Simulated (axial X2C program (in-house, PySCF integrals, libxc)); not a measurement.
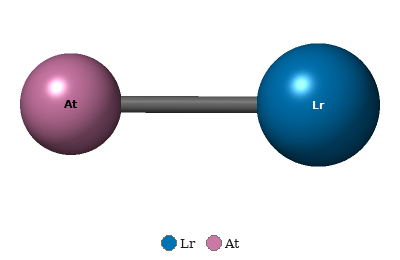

Fig. 1: The molecule at the reference distance of 2.968 Å.

Run report: LrAt, relativistic diatomic calculation

System: LrAt, single determinant with M_S = 0 and |Λ| = 0.
Method: B3LYP, spin-free X2C-1e, Lr dyall-v2z, At dyall-v2z (cores contracted) (axial X2C program (in-house, PySCF integrals, libxc)).

## Output
```
spin-free X2C-1e  B3LYP
basis functions 298  fitting functions 1650  grid points 5803
iter        total energy     max residual
   1     -60430.257321333     2.75e-01
   2     -60430.258995944     5.51e-03
   3     -60430.258427336     8.71e-03
   4     -60430.259310578     7.52e-04
   5     -60430.259317136     3.42e-04
   6     -60430.259319367     9.09e-05
   7     -60430.259319587     1.41e-05
   8     -60430.259319593     2.04e-06
   9     -60430.259319593     4.70e-07
converged
one-electron -85126.27790852  Coulomb 24161.99985746  exact exchange -201.72445411  xc functional -825.22261011  nuclear repulsion 1560.96579569
```

## The points of the curve

```
R (Å)    E (hartree)  dipole (D; origin at the first atom, positive when the second is positive)  highest filled (eV)  lowest empty (eV)
2.582  −60430.229032                                                                       −2.29                −4.96              −1.25
2.701  −60430.246031                                                                       −2.77                −5.10              −1.33
2.790  −60430.253483                                                                       −3.19                −5.21              −1.39
2.879  −60430.257636                                                                       −3.64                −5.31              −1.46
2.968  −60430.259320                                                                       −4.13                −5.41              −1.54
3.072  −60430.258993                                                                       −4.72                −5.51              −1.64
3.176  −60430.256896                                                                       −5.34                −5.59              −1.75
3.309  −60430.252460                                                                       −6.15                −5.66              −1.90
3.473  −60430.245420                                                                       −7.15                −5.68              −2.08
3.710  −60430.233745                                                                       −8.59                −5.39              −2.34
4.037  −60430.217430                                                                      −10.51                −5.01              −2.65
4.452  −60430.198750                                                                      −12.75                −4.63              −2.97
```

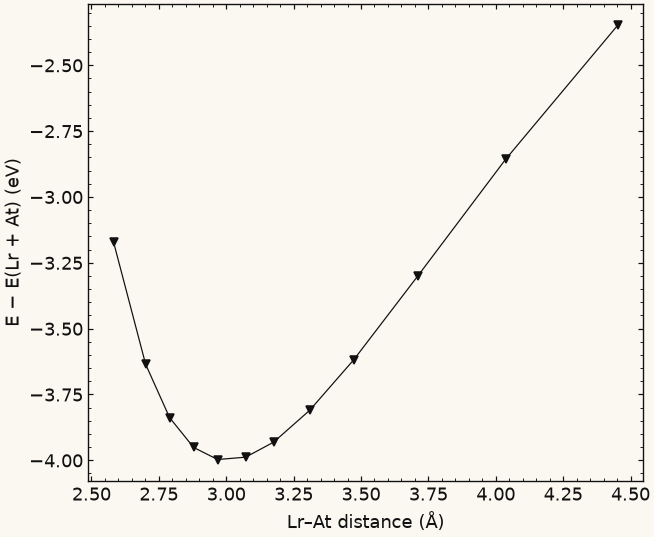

Fig. 2: Energy at 12 bond lengths, for one set of occupations held fixed; the line joins the points. A polynomial of degree 6 through 9 points gives rₑ = 3.003 Å, ωₑ = 114.1 cm⁻¹, ωₑxₑ = 0.15 cm⁻¹ and Bₑ = 0.01604 cm⁻¹. The minimum lies 4.00 eV below Lr + At, each computed as one determinant at the same level.

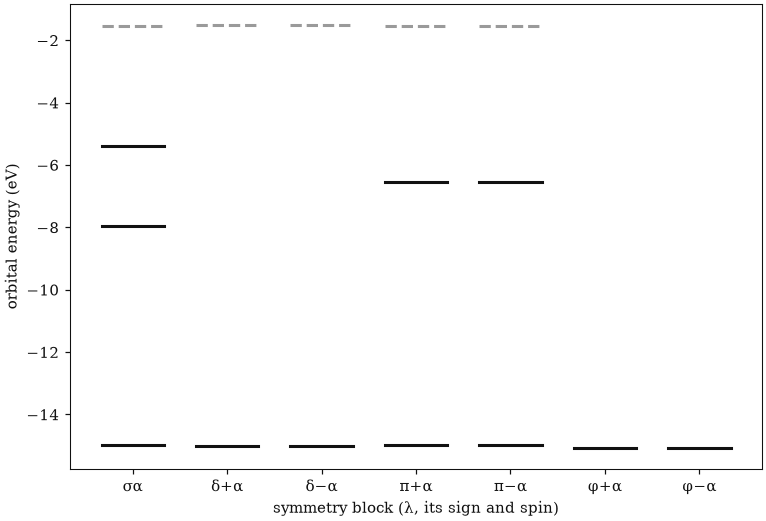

Fig. 3: Orbital energies near the frontier at 2.97 Å, filled (solid) and empty (dashed); a label such as π−α means λ = −1 and α spin, and the β levels equal the α ones. The highest filled orbital (σα; 57 % Lr s, 20 % At p) lies at −5.41 eV, the lowest empty one (π+α; 62 % Lr d, 36 % Lr p) at −1.54 eV.

## Input file
```
{"zs": [103, 85], "q": 0, "bas": ["dyall-v2z", "dyall-v2z"], "levels": ["PBE0", "HF", "BLYP", "B3LYP"], "cc": false, "r0": 3.08}
```

The line is the task of a batch: nuclear charges, charge, bases, the levels to run, a first guess of the distance and further settings. This report covers B3LYP without spin-orbit coupling. The log is that of the reference distance 2.968 Å.

Launched within a batch (the task file carries these settings):
```bash
python <driver script> task.json out
```

## Summary

```tsv
quantity	value
outcome	converged
bond length rₑ	3.003 Å
ωₑ	114.1 cm⁻¹
energy at the minimum	−60430.25945 hartree
depth below the fragments	4.00 eV
hardware	1 CPU thread, shared host
wall time	18 s
```
